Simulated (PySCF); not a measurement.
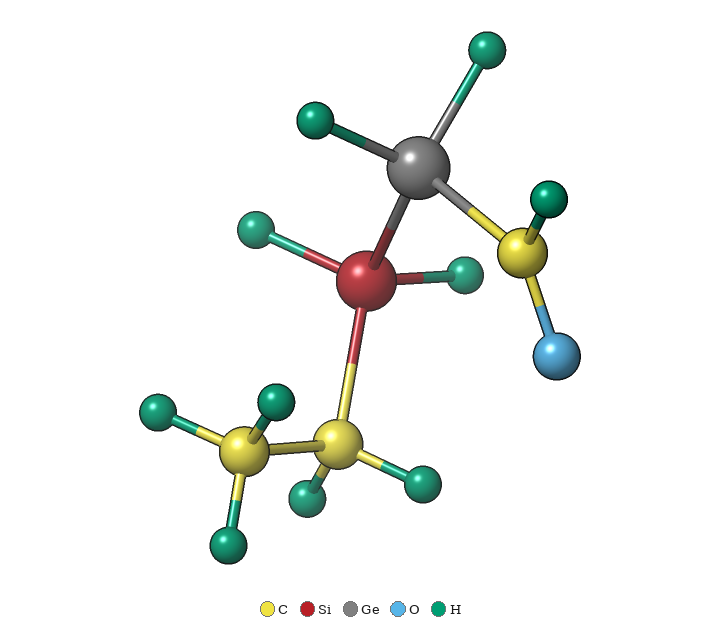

The geometry was computed by an optimisation with GFN2-xTB. No frequency run is at hand to confirm it as a minimum. Properties computed with B3LYP/pcJ-1 (pcSseg-1 on Ge), gas phase (PySCF 2.14.0).

What does the calculation give?

The species is C₃H₁₀GeOSi (`CC[SiH2][GeH2][CH]=O`).
- dipole moment: 1.40 D

The geometry is semi-empirical. Around Ge, Si such bond lengths and angles can be off by a tenth of an ångström or more and by several degrees, and values that hang on the shape move with them.

Cost: the PySCF run behind this (16 atoms in its input) needed 65 s of wall time on one thread of AMD EPYC 9R45, with a peak memory of 1.2 GiB. The host was shared with other jobs.
